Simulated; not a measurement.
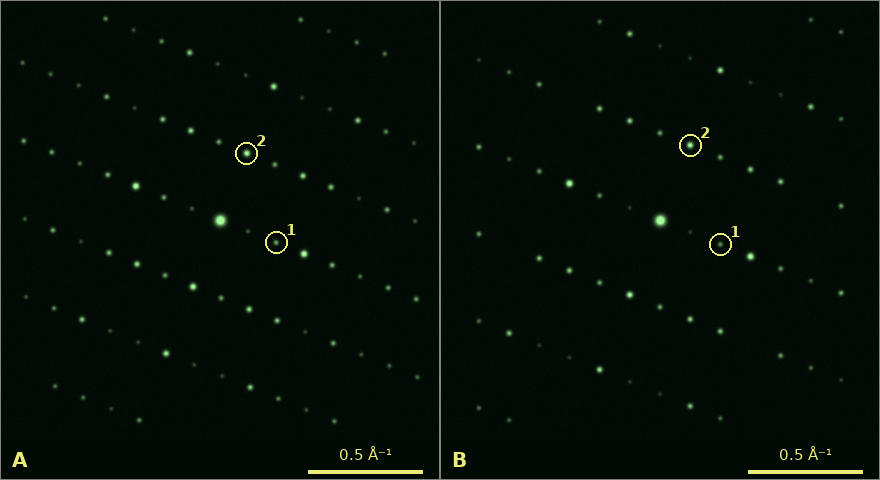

Kinematic electron diffraction patterns (200 kV, B = 0.5 Å², same scale) along [1-10] of the run's own cell, for the start and the end of one relaxation of Ca2CuAs3 with DFT, PAW plane waves, pbe. k mesh 5×5×5. The start is a generated model structure, and the relaxation ends in the nearest stationary point of its symmetry, not necessarily the ground state. Spot 1 is 0 0 -2 and spot 2 is 1 1 -1 in both.

Start structure:

```
Ca Cu As
1.0
     0.00000    0.00000    3.71002
     0.00000   -4.30198    0.00000
     6.96639    2.15099   -1.85501
Ca Cu As
2 1 3
Direct
  0.65000 0.15000 0.30000
  0.35000 0.85000 0.70000
  0.00000 0.50000 0.00000
  0.84000 0.34000 0.68000
  0.16000 0.66000 0.32000
  0.00000 0.00000 0.00000
```

Q: Which pattern belongs to the start structure, and which to the relaxed one?

A: B is the start: its cell gives d(1) = 3.483 Å, d(2) = 2.810 Å and an angle of 90.0°. A is the relaxed structure, with d(1) = 3.750 Å (+7.7 %), d(2) = 3.151 Å (+12.2 %) and 90.0°.

Q: Name reflections whose intensity changes strongly on relaxation.

A: 0 0 4 goes from 8.5 to 16 % of the strongest spot.

Q: What did the relaxation do to the structure and the energy?

A: The volume changed by +34.1 % to 24.85 Å³ an atom; with the mean shift removed, the atoms moved by up to 0.05 Å relative to the cell; the space group stayed Immm (No. 71); the free energy fell by 330 meV an atom. Relaxed cell: a = 4.358 Å, b = 4.562 Å, c = 8.136 Å, α = 106.28°, β = 105.53°, γ = 90.00°.

Time and hardware: the run behind this (6 atoms in its input) needed 73 s on 2 threads (processor not recorded). Launch command: `dft run input.yaml --threads 2 --pin off --max-ram 3584MiB --backend cpu --events-out ev --progress --plain --runs-dir out`. The program was a development build.
